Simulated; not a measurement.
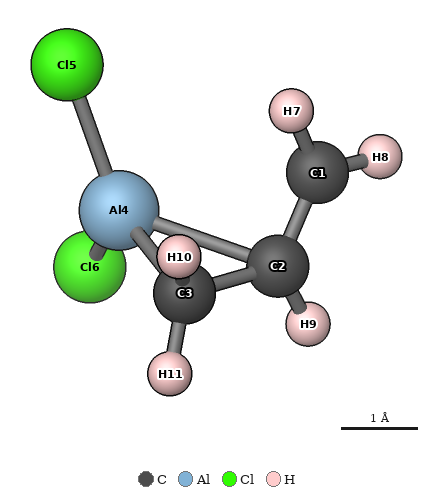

*The input geometry (ball-and-stick view, seen at a tilt; atoms are numbered from 1 in the order of the input). Sticks mark near contacts.*

Bond lengths as drawn: Al–C 1.95 to 2.30 Å, Al–Cl 2.09 Å, C–C 1.35 to 1.49 Å and C–H 1.08 to 1.09 Å.

Run report: C₃H₅AlCl₂, single-point calculation

C₃H₅AlCl₂, set up with RKS rPW86-PBE-d3bjatm/cc-pVDZ.

The geometry comes from this level: PBE0-D4/def2-TZVP.

Input:
```yaml
crystal:
  periodic: [false, false, false]
  atoms:
    - {symbol: C, position_ang: [1.241128, -0.553350, -0.676559]}
    - {symbol: C, position_ang: [-0.037353, -0.875063, -0.407565]}
    - {symbol: C, position_ang: [-0.740009, -0.585738, 0.869424]}
    - {symbol: Al, position_ang: [-0.535915, 1.261364, 0.291180]}
    - {symbol: Cl, position_ang: [0.888830, 2.499700, 1.197412]}
    - {symbol: Cl, position_ang: [-1.800952, 2.102088, -1.148023]}
    - {symbol: H, position_ang: [1.920342, -0.208060, 0.097685]}
    - {symbol: H, position_ang: [1.649478, -0.677690, -1.671037]}
    - {symbol: H, position_ang: [-0.657182, -1.214827, -1.235181]}
    - {symbol: H, position_ang: [-0.136911, -0.773870, 1.757861]}
    - {symbol: H, position_ang: [-1.726158, -1.031455, 0.945403]}
basis:
  gaussian: {orbitals: cc-pVDZ}
hamiltonian: {xc: {name: rPW86-PBE}, dispersion: d3bjatm}
scf: {max_iter: 3}
output: {forces: true}
```

Launch command:
```bash
dft run in.yaml --threads 4 --pin off --events-out ev --progress --plain --max-ram 10444MiB
```

Log:
```
Error: invalid value for `basis.gaussian`: such a run doesn't read scf.max_iter; remove what it names
```

Outcome:

```csv
quantity,value
outcome,refused by the program
hardware,"4 threads of INTEL XEON PLATINUM @ 2.10GHz, 23 GiB of memory available, shared host"
```

The input was spoiled on purpose: key. The program refused the input: “invalid value for `basis.gaussian`: such a run doesn't read scf.max_iter; remove what it names”

The run behind this (11 atoms in its input) lasted 0.05 s of wall time on 4 threads of Arm Neoverse V1. The machine was shared with other jobs. The program was a development build.
